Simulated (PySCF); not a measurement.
# CdCl2(NCMe)2: geometry, NMR shifts and electronic excitations

What NMR shifts and electronic excitations should CdCl2(NCMe)2 (`CC#[N]->[Cd]([Cl])([Cl])<-[N]#CC`) show?

The runs use PySCF 2.14.0, with density-fitted response routines of our own; the level of theory stands in each step. All values are computed, except where a source is named. Atoms count from 0, in the outputs and in this text.

## 1. The starting structure

15 atoms, charge 0, multiplicity 1; geometry from: GFN2-xTB. The atoms were then displaced at random by about 0.03 Å, so the start is not that level's minimum.

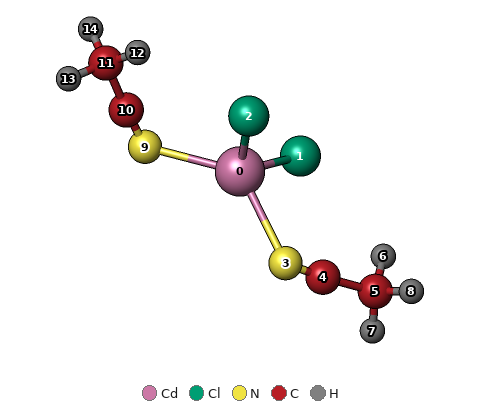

As it starts; cadmium pink, chlorine teal, nitrogen yellow, carbon red, hydrogen grey, atoms numbered; sticks join atoms by distance.

## 2. Geometry optimisation at PBE0-D3(BJ)/def2-SVP

The job: settings as JSON, then the geometry in Å.

```
{"job": {"xc": "PBE0", "basis": "def2-SVP", "d3": "d3bj", "grid": 1, "maxiter": 40, "shake": 0.03, "kind": "geom"}, "charge": 0, "multiplicity": 1}
Cd     0.031470    -0.082450     0.060650
Cl     0.116870     1.046880     2.087360
Cl     1.871370    -1.035720    -0.652470
N     -0.357170     2.046850    -1.083650
C     -0.331520     3.015280    -0.549990
C     -0.171140     4.273550     0.183960
H      0.026780     4.004150     1.243560
H     -1.006570     4.890270     0.073510
H      0.701800     4.812800    -0.132330
N     -1.200350    -2.079690     0.102010
C     -0.644590    -3.062940    -0.051150
C      0.135290    -4.254460    -0.253560
H      1.078440    -3.948140    -0.453140
H     -0.300690    -4.771190    -1.134100
H      0.017240    -4.931300     0.603330
```

The run is started by

```sh
> OMP_NUM_THREADS=1 python probes_run.py task.json out
```

This one command runs all jobs of the session in turn.

The log of the run:

```text
step   0  E = -1352.62178554  max force = 0.142759
step   1  E = -1352.65293403  max force = 0.016552
step   2  E = -1352.65608249  max force = 0.006195
step   3  E = -1352.65771683  max force = 0.010930
step   4  E = -1352.65860142  max force = 0.009435
step   5  E = -1352.65953618  max force = 0.005897
step   6  E = -1352.66045379  max force = 0.014188
step   7  E = -1352.66088682  max force = 0.008761
step   8  E = -1352.66118542  max force = 0.004260
step   9  E = -1352.66154404  max force = 0.007270
step  10  E = -1352.66171306  max force = 0.003220
step  11  E = -1352.66183744  max force = 0.001111
step  12  E = -1352.66193354  max force = 0.004421
step  13  E = -1352.66204001  max force = 0.004631
step  14  E = -1352.66133779  max force = 0.007282
step  15  E = -1352.66208084  max force = 0.004283
step  16  E = -1352.66193596  max force = 0.005278
step  17  E = -1352.66235742  max force = 0.001355
step  18  E = -1352.66228998  max force = 0.002218
step  19  E = -1352.66225702  max force = 0.002635
step  20  E = -1352.66229190  max force = 0.002330
step  21  E = -1352.66231861  max force = 0.001886
step  22  E = -1352.66231498  max force = 0.001609
step  23  E = -1352.66230850  max force = 0.001507
step  24  E = -1352.66230500  max force = 0.001465
step  25  E = -1352.66230313  max force = 0.001445
step  26  E = -1352.66230218  max force = 0.001435
step  27  E = -1352.66230175  max force = 0.001430
step  28  E = -1352.66230153  max force = 0.001428
step  29  E = -1352.66230138  max force = 0.001426
step  30  E = -1352.66230123  max force = 0.001425
step  31  E = -1352.66230107  max force = 0.001423
step  32  E = -1352.66230091  max force = 0.001422
step  33  E = -1352.66230076  max force = 0.001420
step  34  E = -1352.66230061  max force = 0.001419
step  35  E = -1352.66230044  max force = 0.001417
step  36  E = -1352.66230028  max force = 0.001415
step  37  E = -1352.66230013  max force = 0.001414
step  38  E = -1352.66229996  max force = 0.001412
step  39  E = -1352.66229980  max force = 0.001411
step  40  E = -1352.66229965  max force = 0.001409
optimisation not converged
```

Wall time 11 min (1 thread of Arm Neoverse V2, shared host); peak memory 0.84 GiB.

Along the way: (not every step is listed) (the energy doesn't fall at every step)

| step | energy from step 0 (eV) | largest force component (eV/Å) |
| --- | --- | --- |
| 0 | 0.0000 | 7.3410 |
| 1 | -0.8476 | 0.8511 |
| 2 | -0.9333 | 0.3186 |
| 3 | -0.9777 | 0.5620 |
| 4 | -1.0018 | 0.4852 |
| 5 | -1.0272 | 0.3032 |
| 6 | -1.0522 | 0.7296 |
| 7 | -1.0640 | 0.4505 |
| 8 | -1.0721 | 0.2191 |
| 10 | -1.0865 | 0.1656 |
| 12 | -1.0925 | 0.2273 |
| 14 | -1.0763 | 0.3745 |
| 16 | -1.0925 | 0.2714 |
| 18 | -1.1022 | 0.1141 |
| 20 | -1.1022 | 0.1198 |
| 22 | -1.1029 | 0.0827 |
| 24 | -1.1026 | 0.0753 |
| 26 | -1.1025 | 0.0738 |
| 28 | -1.1025 | 0.0734 |
| 30 | -1.1025 | 0.0733 |
| 32 | -1.1025 | 0.0731 |
| 34 | -1.1025 | 0.0730 |
| 35 | -1.1025 | 0.0729 |
| 36 | -1.1025 | 0.0728 |
| 37 | -1.1025 | 0.0727 |
| 38 | -1.1025 | 0.0726 |
| 39 | -1.1024 | 0.0726 |
| 40 | -1.1024 | 0.0725 |

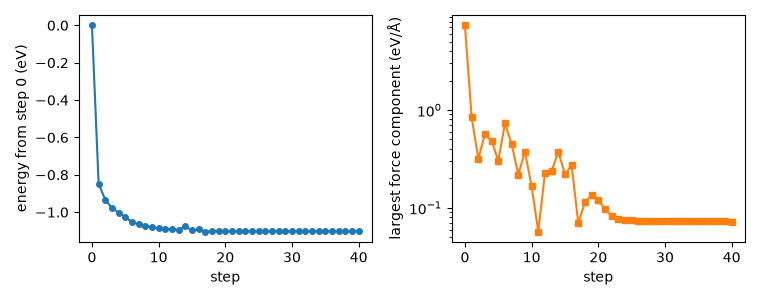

Energy and force, step by step.

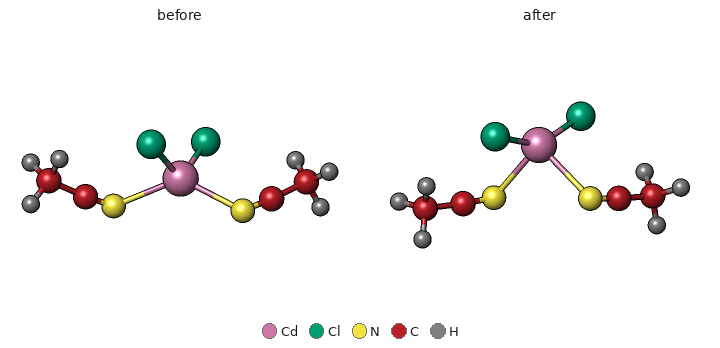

The geometry before (left) and after (right).

Distances of close pairs at the start and the end, largest changes first:

| bond | before (Å) | after (Å) | change (Å) |
| --- | --- | --- | --- |
| Cd0–Cl2 | 2.191 | 2.352 | +0.160 |
| Cd0–N9 | 2.347 | 2.493 | +0.146 |
| C11–H12 | 1.012 | 1.103 | +0.091 |
| C5–H7 | 1.044 | 1.099 | +0.054 |
| N3–C4 | 1.106 | 1.157 | +0.051 |
| Cd0–N3 | 2.448 | 2.477 | +0.029 |
| Cd0–Cl1 | 2.322 | 2.350 | +0.029 |
| C5–H8 | 1.074 | 1.099 | +0.025 |

The next job starts from the end point, and lists it.

The optimisation stopped before it met its thresholds, so this geometry is not quite a stationary point, and what follows inherits that.

| at the end point | value |
| --- | --- |
| point group (found at 0.08 Å tolerance) | C1 |
| rotational constants (GHz, main isotopes) | 1.128, 0.479, 0.444 |
| dipole moment (D) | 4.96 |

## 3. Nuclear shieldings: PBE0/def2-TZVP+pcSseg-1

The job: settings as JSON, then the geometry in Å.

```
{"job": {"kind": "nmr", "xc": "PBE0", "basis": {"default": "pcSseg-1", "Cd": "def2-TZVP"}}, "charge": 0, "multiplicity": 1}
Cd     1.053641     0.042938     0.953972
Cl     0.399488     1.636135     2.553359
Cl     2.660282    -1.462646     0.127446
N      0.127751     1.411781    -0.891500
C     -0.271158     2.464514    -0.623004
C     -0.727815     3.762042    -0.180381
H     -0.533249     3.803566     0.903983
H     -1.804351     3.878535    -0.365700
H     -0.175007     4.562573    -0.691456
N     -0.795022    -1.602915     0.655122
C     -0.478059    -2.594933     0.149280
C      0.020865    -3.779347    -0.511694
H      1.077968    -3.575386    -0.750361
H     -0.542400    -3.969856    -1.435689
H     -0.045704    -4.653108     0.150614
```

Level: GIAO PBE0/pcSseg-1 Cd:def2-TZVP NMR shielding, scalar relativity only through core potentials, gas phase.

The log of the run:

```text
coarse grid: 66632 points
cycle   1  E = -1350.7416581645  dE = -9.416e+00  |g| = 3.713e+00  |ddm| = 6.752e+00
cycle   2  E = -1310.0091063506  dE =  4.073e+01  |g| = 8.362e+00  |ddm| = 2.585e+01
cycle   3  E = -1348.6761833765  dE = -3.867e+01  |g| = 3.380e+00  |ddm| = 2.622e+01
cycle   4  E = -1352.3973473929  dE = -3.721e+00  |g| = 1.857e+00  |ddm| = 4.715e+00
cycle   5  E = -1352.8812371965  dE = -4.839e-01  |g| = 9.995e-01  |ddm| = 2.623e+00
cycle   6  E = -1353.0387968884  dE = -1.576e-01  |g| = 5.615e-01  |ddm| = 9.371e-01
cycle   7  E = -1353.0968593887  dE = -5.806e-02  |g| = 1.917e-01  |ddm| = 4.047e-01
cycle   8  E = -1353.1044341385  dE = -7.575e-03  |g| = 3.698e-02  |ddm| = 1.468e-01
cycle   9  E = -1353.1045681393  dE = -1.340e-04  |g| = 2.942e-02  |ddm| = 3.337e-02
cycle  10  E = -1353.1047281118  dE = -1.600e-04  |g| = 3.388e-03  |ddm| = 1.810e-02
cycle  11  E = -1353.1047307766  dE = -2.665e-06  |g| = 1.291e-03  |ddm| = 4.567e-03
final grid: 136944 points
cycle  12  E = -1353.1046489475  dE =  3.949e-07  |g| = 2.078e-03  |ddm| = 3.230e-03
cycle  13  E = -1353.1046456372  dE =  3.310e-06  |g| = 4.444e-03  |ddm| = 4.289e-03
cycle  14  E = -1353.1046498376  dE = -4.200e-06  |g| = 5.443e-04  |ddm| = 2.805e-03
cycle  15  E = -1353.1046499019  dE = -6.428e-08  |g| = 4.487e-05  |ddm| = 4.156e-04
cycle  16  E = -1353.1046499023  dE = -4.197e-10  |g| = 6.298e-06  |ddm| = 4.342e-05
converged SCF energy = -1353.1046499023

GIAO shielding tensors (ppm)
atom      isotropic    diamagn.    paramagn.     s11        s22        s33       span
  0 Cd         nan         nan         nan        nan        nan        nan        nan
  1 Cl    1060.664    1150.933     -90.269   1024.230   1050.276   1107.485     83.255
  2 Cl    1065.773    1150.966     -85.193   1018.801   1077.116   1101.400     82.600
  3 N       -6.774     337.763    -344.538   -166.249   -161.853    307.780    474.030
  4 C       46.943     270.272    -223.328    -75.698    -59.790    276.319    352.017
  5 C      179.926     252.064     -72.138    165.346    175.182    199.252     33.906
  6 H       28.224      29.655      -1.431     21.295     29.758     33.619     12.324
  7 H       29.378      27.795       1.583     24.646     26.592     36.896     12.250
  8 H       29.382      25.229       4.153     24.548     26.515     37.083     12.534
  9 N       -8.242     337.361    -345.603   -167.620   -163.750    306.645    474.265
 10 C       46.489     270.161    -223.672    -77.248    -59.952    276.669    353.917
 11 C      179.549     252.455     -72.905    164.347    175.363    198.938     34.590
 12 H       28.079      30.428      -2.349     20.945     29.370     33.921     12.976
 13 H       29.422      27.999       1.423     24.557     26.652     37.059     12.502
 14 H       29.402      24.819       4.583     24.781     26.410     37.014     12.233
```

Run time: 43 s. Hardware: 1 thread of Arm Neoverse V2, shared host; peak memory 1.3 GiB.

Shifts follow as δ = σ(reference) − σ, with reference shieldings (ppm) from runs at the same level and on the same kind of geometry: 1H TMS 31.27, 13C TMS 184.4, 15N NH3 265.7, 35Cl HCl 943. The references are single molecules in the gas phase, so shifts against H2O, NH3, PH3, H3PO4 or CFCl3 are not on the usual liquid scales and can be off by tens of ppm. Atoms listed in one row are averaged.

| atoms | environment | σ (ppm) | δ (ppm) |
| --- | --- | --- | --- |
| C4, C10 | carbon bonded to C, N | 46.7 | 137.7 |
| C5, C11 | carbon bonded to C, 3 H | 179.7 | 4.7 |
| H6, H7, H8, H12, H13, H14 | hydrogen on a carbon bonded to C | 28.98 | 2.29 |
| Cl1, Cl2 | chlorine bonded to Cd | 1063 | -120 |
| N3, N9 | nitrogen bonded to C, Cd | -7.5 | 273.2 |

Atoms past Kr carry core potentials, so their printed shieldings have no meaning and are left out of the table.

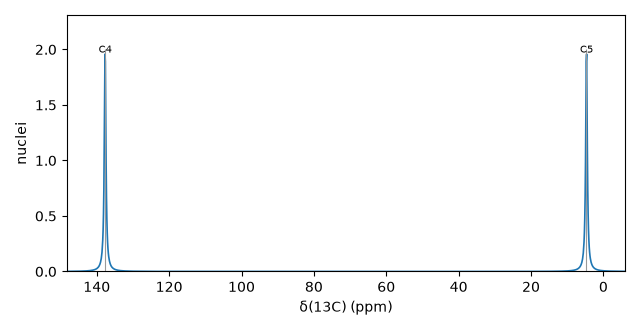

13C lines at the computed shifts, without couplings. Lines are broadened to a width of 0.53 ppm (Lorentzian).

Charges from the same density, by scheme (e):

| atoms | Mulliken | ESP fit |
| --- | --- | --- |
| Cd0 | 0.79 | 0.73 |
| Cl1, Cl2 | -0.48 | -0.48 |
| N3, N9 | -0.41 | -0.47 |
| C4, C10 | 0.16 | 0.53 |
| C5, C11 | -0.23 | -0.70 |

Mulliken charges:

Cd0 0.79; Cl1 -0.48; Cl2 -0.48; N3 -0.41; C4 0.17; C5 -0.23; H6 0.20; H7 0.18; H8 0.18; N9 -0.40; C10 0.16; C11 -0.23; H12 0.20; H13 0.18; H14 0.18

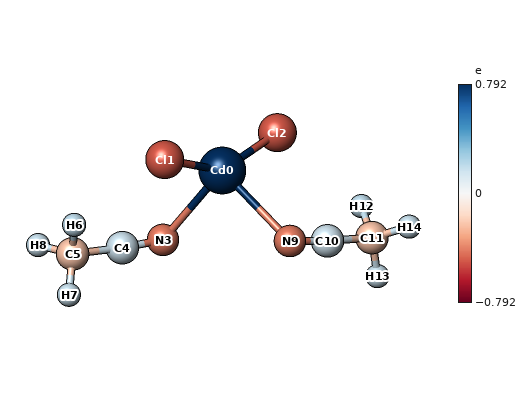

Mulliken charges, as colours on the atoms.

Mayer bond orders: Cd0–Cl1 0.78, Cd0–Cl2 0.77, Cd0–N3 0.18, Cd0–N9 0.18, N3–C4 2.78, C4–C5 1.06, N9–C10 2.78, C10–C11 1.06.

With diffuse functions Mulliken charges and Mayer bond orders lose their meaning; the other schemes are steadier.

The fields below are evaluated on a grid from the run's orbitals.

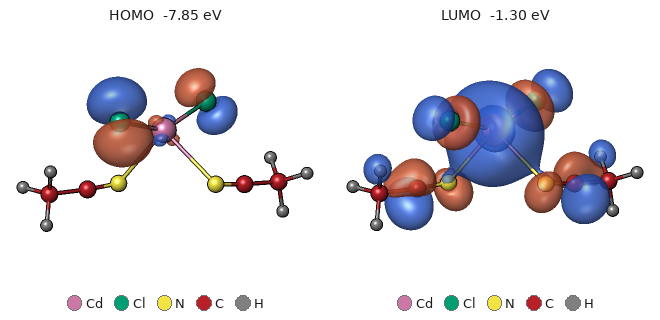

PBE0/def2-TZVP+pcSseg-1 orbitals near the gap, drawn at the value that encloses 70 % of each; the two colours are the two signs.

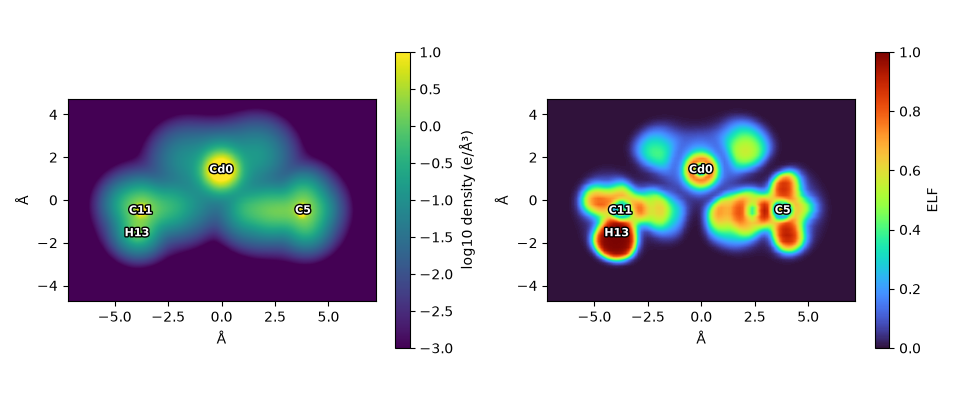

Density (left) and ELF (right) in a plane through or near 4 of the atoms.

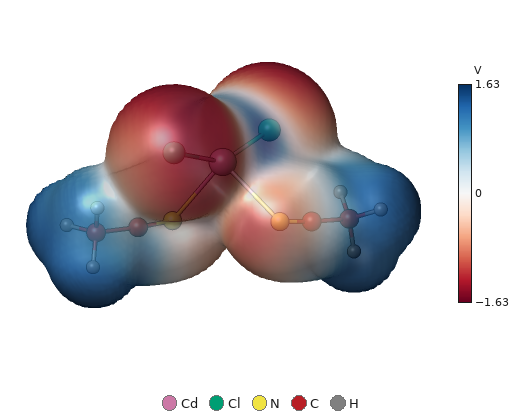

The potential that a unit positive charge feels on the 0.002 e/bohr³ surface, from -1.44 V near Cl1 to 1.63 V near H8.

## 4. TDDFT and polarisability: B3LYP/def2-SVPD

Settings changed since step 3:

```diff
@@ -1,2 +1,2 @@
-{"job": {"kind": "nmr", "xc": "PBE0", "basis": {"default": "pcSseg-1", "Cd": "def2-TZVP"}}, "charge": 0, "multiplicity": 1}
+{"job": {"kind": "uv", "xc": "B3LYP", "basis": "def2-SVPD", "ip": true, "nstates": 10}, "charge": 0, "multiplicity": 1}
 Cd     1.053641     0.042938     0.953972
```

With the program's defaults for keys left out, this is: TDDFT B3LYP/def2-SVPD, vertical, gas phase, core orbitals frozen in the response.

The log of the run:

```text
coarse grid: 66632 points
cycle   1  E = -1351.4992564607  dE = -1.178e+01  |g| = 2.599e+00  |ddm| = 8.170e+00
cycle   2  E = -1308.3987259942  dE =  4.310e+01  |g| = 7.982e+00  |ddm| = 8.046e+01
cycle   3  E = -1352.8646816011  dE = -4.447e+01  |g| = 1.327e+00  |ddm| = 8.039e+01
cycle   4  E = -1353.2027138548  dE = -3.380e-01  |g| = 8.874e-01  |ddm| = 2.349e+00
cycle   5  E = -1353.3570986013  dE = -1.544e-01  |g| = 3.722e-01  |ddm| = 1.170e+00
cycle   6  E = -1353.3778134626  dE = -2.071e-02  |g| = 2.131e-01  |ddm| = 5.078e-01
cycle   7  E = -1353.3875804659  dE = -9.767e-03  |g| = 5.172e-02  |ddm| = 2.192e-01
cycle   8  E = -1353.3879446298  dE = -3.642e-04  |g| = 3.555e-02  |ddm| = 7.065e-02
cycle   9  E = -1353.3882133987  dE = -2.688e-04  |g| = 4.864e-03  |ddm| = 3.524e-02
cycle  10  E = -1353.3882181014  dE = -4.703e-06  |g| = 1.830e-03  |ddm| = 8.762e-03
final grid: 136944 points
cycle  11  E = -1353.3880226668  dE =  1.285e-06  |g| = 3.123e-03  |ddm| = 1.097e-02
cycle  12  E = -1353.3880142286  dE =  8.438e-06  |g| = 6.888e-03  |ddm| = 1.002e-02
cycle  13  E = -1353.3880248555  dE = -1.063e-05  |g| = 1.068e-03  |ddm| = 6.439e-03
cycle  14  E = -1353.3880251479  dE = -2.924e-07  |g| = 4.442e-05  |ddm| = 1.327e-03
cycle  15  E = -1353.3880251483  dE = -3.647e-10  |g| = 2.687e-05  |ddm| = 7.293e-05
converged SCF energy = -1353.3880251483

Static polarisability (au): isotropic 118.498, principal 96.721 100.184 158.589

Singlet excitations
state   eV       nm        f      main configurations
  1   5.0281    246.6   0.00537   H->L 0.89, H-1->L 0.10
  2   5.0398    246.0   0.00225   H-1->L 0.89, H->L 0.09
  3   5.1798    239.4   0.03746   H-2->L 0.98
  4   5.2794    234.8   0.03127   H-3->L 0.99
  5   6.2167    199.4   0.06716   H-4->L 0.57, H-1->L+1 0.27
  6   6.2959    196.9   0.00237   H->L+1 0.83, H-1->L+1 0.12
  7   6.3590    195.0   0.00736   H->L+2 0.45, H-1->L+1 0.30
  8   6.3951    193.9   0.00967   H-2->L+1 0.86
  9   6.4069    193.5   0.00126   H-1->L+2 0.78, H->L+2 0.10
 10   6.4257    193.0   0.02387   H-5->L 0.73, H-3->L+1 0.18

Triplet excitations (Tamm-Dancoff, eV): 4.7992 4.8272 4.8898 5.0287
Vertical ionisation energy (delta-SCF) = 9.7439 eV
Vertical electron affinity (delta-SCF) = 0.0488 eV
```

Wall time 6.5 min (1 thread of Arm Neoverse V2, shared host); peak memory 1.4 GiB.

The orbitals next to the gap, with their largest atomic shares:

| orbital | eV | atoms |
| --- | --- | --- |
| HOMO−3 | -7.85 | Cl2 51 %, Cl1 40 % |
| HOMO−2 | -7.74 | Cl2 58 %, Cl1 30 %, Cd0 5 % |
| HOMO−1 | -7.64 | Cl2 50 %, Cl1 44 % |
| HOMO | -7.62 | Cl1 70 %, Cl2 24 % |
| LUMO | -1.63 | Cd0 26 %, Cl1 14 %, Cl2 14 % |
| LUMO+1 | -0.55 | C4 19 %, N3 17 %, C10 15 % |
| LUMO+2 | -0.45 | N3 20 %, C4 19 %, N9 15 % |

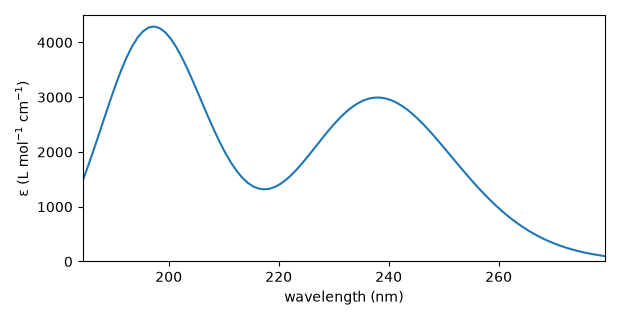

Absorption spectrum: each of the 10 states is a Gaussian band of 0.4 eV half-width at 1/e. Beyond the last state computed it falls off for lack of states.

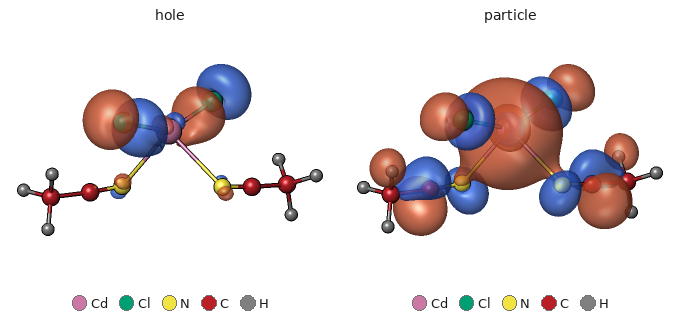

Leading natural transition orbitals of singlet state 5: the electron leaves the hole (left) for the particle orbital (right).

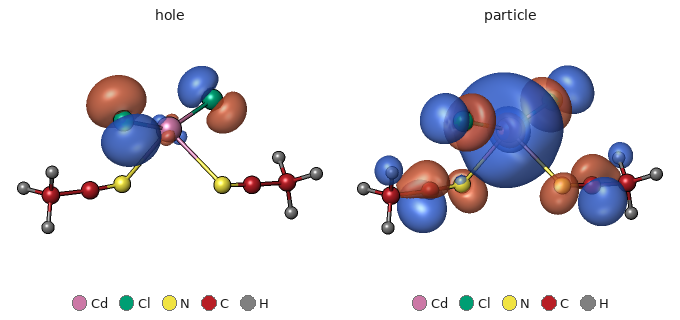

Leading natural transition orbitals of singlet state 1: the electron leaves the hole (left) for the particle orbital (right).

Ground-state properties from the same run:

| property | computed |
| --- | --- |
| dipole moment (D) | 5.21 |
| polarisability (Å³) | 17.56 |
| HOMO–LUMO gap (eV) | 5.99 |
| −ε(HOMO) (eV) | 7.62 |

(Part 1 of 2 ends here.)
